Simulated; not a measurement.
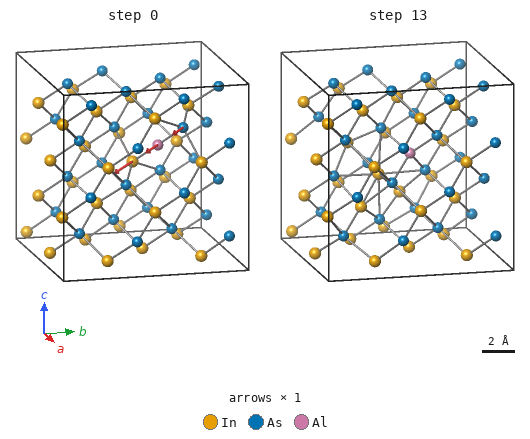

The structure of a defect cell of composition In32As32Al (cell charge +2) before (left) and after (right) a relaxation, at one scale. The red arrows give the displacements, at their true length.

The picture is a ball-and-stick view of the cell of the calculation (origin shifted), seen slightly off an axis.

The atoms of the start lie slightly off their symmetric places, so part of the fall in energy undoes that.

Theory: DFT, PBEsol, PAW, plane waves. Set-up: plane-wave cutoff 420 eV; k-point mesh 1 × 1 × 1; mesh shifted by (0.25, 0.25, 0.25); collinear spin; atoms relaxed in a fixed cell; force threshold 0.03 eV/Å; at most 80 steps.

> Summarise the run.

After 13 geometry steps the energy has fallen by 3.316 eV per cell of the calculation. Largest force component: 2 eV/Å at the start, 0.012 eV/Å at the end. The atom that moves furthest is an In atom (1.69 Å along [−1 −1 −1]). Largest moves by element: In 1.69 Å, Al 1.15 Å, As 1.01 Å. The lattice vectors keep their values. Among the contacts that change: As–In 4.262 → 2.956 Å, As–In 4.208 → 2.958 Å, As–In 4.180 → 2.954 Å, Al–As 3.327 → 2.567 Å. New bonds form, among them: Al–As (3.32 → 2.57 Å), Al–As (3.33 → 2.57 Å), As–In (4.18 → 2.95 Å), As–In (4.21 → 2.96 Å). Bond angles that change, for instance: As–In–As 120.5° → 85.5°, As–In–As 120.2° → 85.5°, As–In–As 118.8° → 85.5°. Cost: 18 s on 1 × NVIDIA GB200 with 8 threads of Arm Neoverse-V2, peak memory 2.4 GiB.

Limits of the set-up: the cell is charged, on a uniform background, and energies carry no finite-size correction.
